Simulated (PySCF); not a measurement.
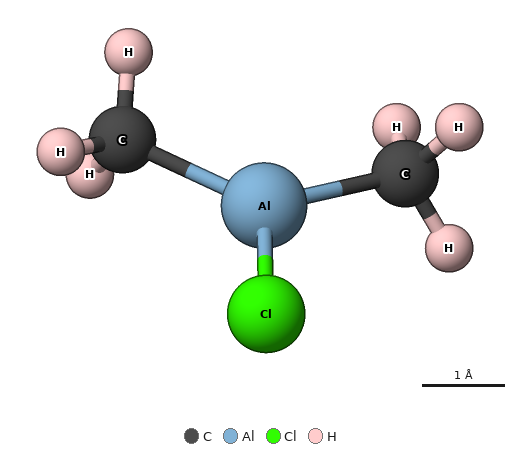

**Figure 1.** The structure as given in the input (ball-and-stick view, seen at a tilt). Sticks mark near contacts. Bond lengths as drawn: Al–C 1.99 Å, Al–Cl 2.04 Å and C–H 1.09 to 1.10 Å.

C₂H₆AlCl: geometry relaxation

- system: C₂H₆AlCl, SMILES [CH3][Al]([CH3])[Cl]
- method: PBE0-D3(BJ)/def2-SVPD geometry optimisation, gas phase (PySCF 2.14.0)

What the program printed:
```
step   0  E = -781.91025152  max force = 0.035670
step   1  E = -781.91373674  max force = 0.003787
step   2  E = -781.91426002  max force = 0.003236
step   3  E = -781.91455235  max force = 0.002154
step   4  E = -781.91460073  max force = 0.000699
step   5  E = -781.91460408  max force = 0.000222
optimisation converged
```

Trajectory as extended XYZ (Å, eV, eV/Å), 6 frames, from step=0 to step=5:
```
10
Properties=species:S:1:pos:R:3:forces:R:3 step=0 energy=-21276.86169
C     0.8482    1.2637    0.9303   -0.0571  -0.5868  -0.4363
Al    0.5083   -0.3583   -0.1763   -1.8342   1.2804   0.6247
C    -1.2925   -0.9631   -0.7828    0.7347   0.0463   0.1796
Cl    2.1321   -1.4648   -0.7200    1.3093  -0.9094  -0.4440
H    -0.0277    1.9073    1.0310   -0.3059   0.1293  -0.0134
H     1.1686    1.0005    1.9439    0.0760  -0.1454   0.2174
H     1.6554    1.8730    0.5100    0.1870   0.0783  -0.1370
H    -1.6785   -0.3527   -1.6046   -0.0166   0.2291  -0.2197
H    -2.0418   -0.9082    0.0109   -0.1469   0.0612   0.2886
H    -1.2721   -1.9973   -1.1424    0.0538  -0.1828  -0.0599
10
Properties=species:S:1:pos:R:3:forces:R:3 step=1 energy=-21276.95653
C     0.7929    1.5619    0.3004   -0.0549   0.0241   0.1947
Al    0.4446   -0.2990   -0.1377    0.1236  -0.1548  -0.0631
C    -1.2393   -1.2719   -0.1588   -0.1283   0.1450  -0.1390
Cl    2.1616   -1.4511   -0.6946   -0.0217   0.0513   0.0211
H    -0.1069    2.1965    0.3391    0.0147  -0.0528  -0.0099
H     1.2227    1.5551    1.3202   -0.0066   0.0897  -0.0368
H     1.5384    2.0549   -0.3418   -0.0131  -0.1036  -0.0418
H    -1.8238   -0.8351   -0.9916   -0.0732  -0.0797   0.0570
H    -1.8661   -1.1678    0.7413    0.0809   0.0628   0.0031
H    -1.1242   -2.3437   -0.3747    0.0786   0.0181   0.0146
10
Properties=species:S:1:pos:R:3:forces:R:3 step=2 energy=-21276.97076
C     0.7803    1.5443    0.3075    0.0380  -0.0043   0.1620
Al    0.4691   -0.3171   -0.1482    0.0353  -0.0642  -0.0271
C    -1.2342   -1.2507   -0.1654   -0.0671   0.0475  -0.1664
Cl    2.1901   -1.4621   -0.7005   -0.0430   0.0475   0.0236
H    -0.1318    2.1594    0.3342   -0.0145  -0.0309  -0.0282
H     1.2080    1.5625    1.3268    0.0030   0.0626  -0.0261
H     1.5180    2.0361   -0.3428    0.0091  -0.0221  -0.0396
H    -1.8353   -0.8221   -0.9891   -0.0274  -0.0519   0.0371
H    -1.8371   -1.1246    0.7468    0.0554   0.0308   0.0434
H    -1.1271   -2.3257   -0.3675    0.0110  -0.0149   0.0213
10
Properties=species:S:1:pos:R:3:forces:R:3 step=3 energy=-21276.97872
C     0.7802    1.5347    0.3209    0.0650  -0.0389   0.0775
Al    0.4776   -0.3252   -0.1560   -0.0275   0.0204   0.0079
C    -1.2369   -1.2406   -0.1813    0.0096  -0.0121  -0.1108
Cl    2.2018   -1.4618   -0.6992   -0.0116   0.0070   0.0072
H    -0.1408    2.1356    0.3280   -0.0251   0.0094  -0.0252
H     1.2068    1.5852    1.3380    0.0012   0.0146  -0.0131
H     1.5128    2.0169   -0.3434   -0.0031   0.0163  -0.0227
H    -1.8642   -0.8288   -0.9911   -0.0015  -0.0113   0.0093
H    -1.8061   -1.0963    0.7497    0.0116   0.0018   0.0457
H    -1.1314   -2.3197   -0.3638   -0.0184  -0.0073   0.0241
10
Properties=species:S:1:pos:R:3:forces:R:3 step=4 energy=-21276.98004
C     0.7852    1.5337    0.3279    0.0201  -0.0211   0.0186
Al    0.4741   -0.3236   -0.1573   -0.0229   0.0249   0.0096
C    -1.2403   -1.2406   -0.1905    0.0165  -0.0083  -0.0359
Cl    2.1987   -1.4590   -0.6955    0.0099  -0.0122  -0.0016
H    -0.1371    2.1339    0.3259   -0.0054   0.0109  -0.0080
H     1.2132    1.5962    1.3429    0.0002  -0.0022  -0.0031
H     1.5149    2.0100   -0.3448   -0.0059   0.0114  -0.0084
H    -1.8795   -0.8376   -0.9943    0.0007   0.0024   0.0025
H    -1.7954   -1.0916    0.7496   -0.0030  -0.0035   0.0143
H    -1.1337   -2.3214   -0.3621   -0.0101  -0.0023   0.0120
10
Properties=species:S:1:pos:R:3:forces:R:3 step=5 energy=-21276.98013
C     0.7875    1.5341    0.3290    0.0004  -0.0051   0.0019
Al    0.4718   -0.3222   -0.1571   -0.0089   0.0114   0.0045
C    -1.2415   -1.2412   -0.1924    0.0062  -0.0018  -0.0082
Cl    2.1960   -1.4599   -0.6935    0.0081  -0.0091  -0.0009
H    -0.1339    2.1364    0.3265    0.0017   0.0033  -0.0002
H     1.2171    1.5971    1.3430    0.0012  -0.0023  -0.0014
H     1.5157    2.0097   -0.3462   -0.0031   0.0028  -0.0023
H    -1.8824   -0.8396   -0.9954   -0.0008   0.0017   0.0012
H    -1.7952   -1.0919    0.7490   -0.0020  -0.0007   0.0017
H    -1.1352   -2.3225   -0.3609   -0.0029  -0.0001   0.0037
```

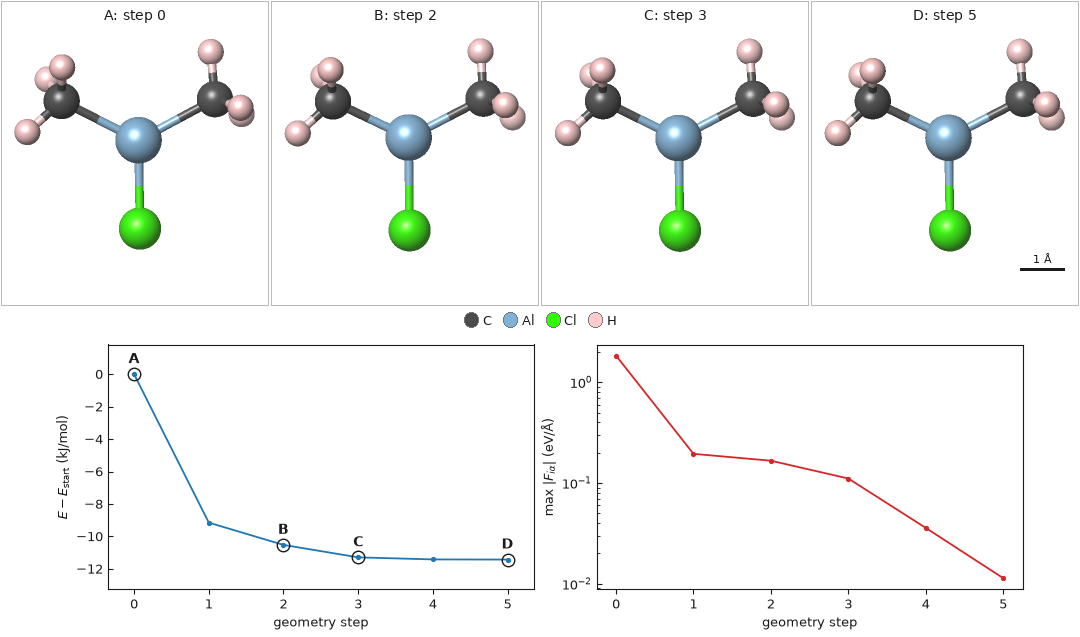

**Figure 2.** Frames of the relaxation (ball-and-stick view, seen on its broad side) above the curves, on which the letters mark them (steps are counted from 0).

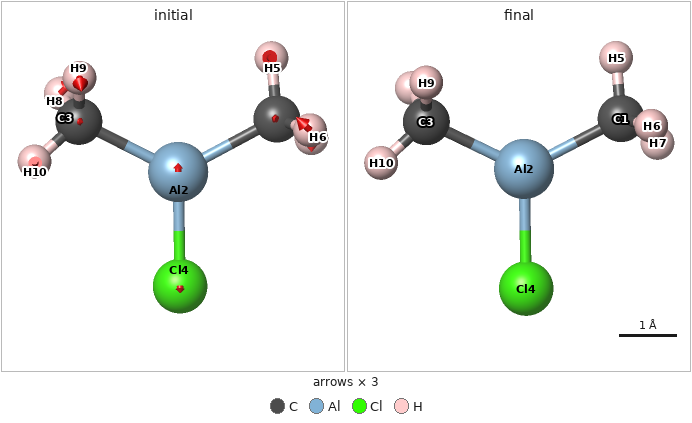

**Figure 3.** Before (left) and after (right) the relaxation, at one scale (ball-and-stick view, seen on its broad side). The red arrows give the displacements, magnified 3 times. Over 5 geometry steps the energy falls by 11.4 kJ/mol. Largest force component: 1.8 eV/Å at the start, 0.011 eV/Å at the end. H8 moves most after the best rigid fit: 0.14 Å. By element the largest moves are H 0.14 Å, Al 0.05 Å, Cl 0.04 Å, C 0.04 Å. Distances before and after: Al2–Cl4 2.039 → 2.134 Å, Al2–C3 1.994 → 1.945 Å, C1–H5 1.092 → 1.101 Å, C1–H6 1.095 → 1.103 Å. Among the angles that change: C1–Al2–C3 124.7° → 126.8°. (Atoms are counted from 1 in the order of the input.)

This output came from the following input.

Input file:
```
{"job": {"xc": "PBE0", "basis": "def2-SVPD", "d3": "d3bj", "grid": 2, "kind": "geom"}, "charge": 0, "multiplicity": 1}
C      0.848221     1.263669     0.930301
Al     0.508307    -0.358327    -0.176267
C     -1.292492    -0.963080    -0.782793
Cl     2.132130    -1.464843    -0.720000
H     -0.027659     1.907274     1.031037
H      1.168597     1.000517     1.943873
H      1.655365     1.872959     0.510015
H     -1.678534    -0.352724    -1.604643
H     -2.041795    -0.908148     0.010877
H     -1.272140    -1.997297    -1.142401
```

The first line tells a small driver script what to run in PySCF; the rest is the geometry in Å.

Command:
```bash
OMP_NUM_THREADS=1 python <driver script> task.json out
```

Key numbers:

```csv
quantity,value
outcome,converged
total energy,−781.914604 hartree
dipole moment,2.34 D
point group,C1
hardware,"1 CPU thread, shared host"
wall time,41 s
peak memory,0.6 GiB
```

Hardware: one thread of Arm Neoverse V1. The machine was shared with other jobs.
